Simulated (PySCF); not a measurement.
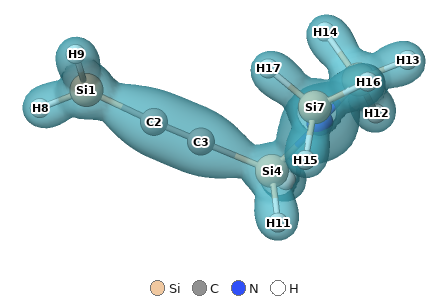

The picture shows: C2H10NSi4 (SMILES [SiH2]C#C[SiH2]N([SiH3])[SiH3]) (doublet). Isosurface of the electron density at 0.5 e/Å³ (cyan), seen from one side.

Geometry: GFN2-xTB.

Theory: UKS B3LYP, pcH-1 on C H N Si, non-relativistic, mean-field spin-orbit, GIAO (PySCF).

The calculation's input:

```
{"job": {"kind": "epr", "basis": "pcH-1"}, "charge": 0, "multiplicity": 2}
Si     3.895186    -0.490311     1.508771
C      2.482019    -0.587432     0.406998
C      1.483422    -0.681829    -0.297382
Si    -0.016143    -0.710394    -1.361749
N     -1.305010     0.153482    -0.537246
Si    -2.552162    -0.721022     0.300796
Si    -1.072487     1.852622    -0.248715
H      4.973143    -1.451421     1.392743
H      4.087563     0.680770     2.339350
H     -0.458498    -2.089726    -1.578771
H      0.211987    -0.014394    -2.636491
H     -2.906426    -1.880265    -0.518645
H     -3.703698     0.168782     0.443418
H     -2.084616    -1.162368     1.620488
H     -0.488746     2.430213    -1.459547
H     -2.380065     2.446155     0.024757
H     -0.172466     2.069169     0.890238
```

Command:

```sh
OMP_NUM_THREADS=1 python probes_run.py task.json out
```

Question: How is the density connected at this value?

Answer: At this value the surface is in one piece. It bridges the sampled C–C (1.23 Å), Si–N (1.74 Å), C–Si (1.79 Å) and Si–H (1.45 Å) contacts, where the density stays above the isovalue. On the grid the lowest density along these lines, outside the cores, is 2.7 e/Å³ (C–C, 1.23 Å), 0.84 e/Å³ (Si–N, 1.74 Å), 0.84 e/Å³ (C–Si, 1.79 Å) and 0.84 e/Å³ (Si–H, 1.45 Å).

The PySCF run behind this (17 atoms in its input) took 2.2 min of wall time on one thread of Arm Neoverse V2, with a peak memory of 1.2 GiB. The host was shared, so the time is rough.
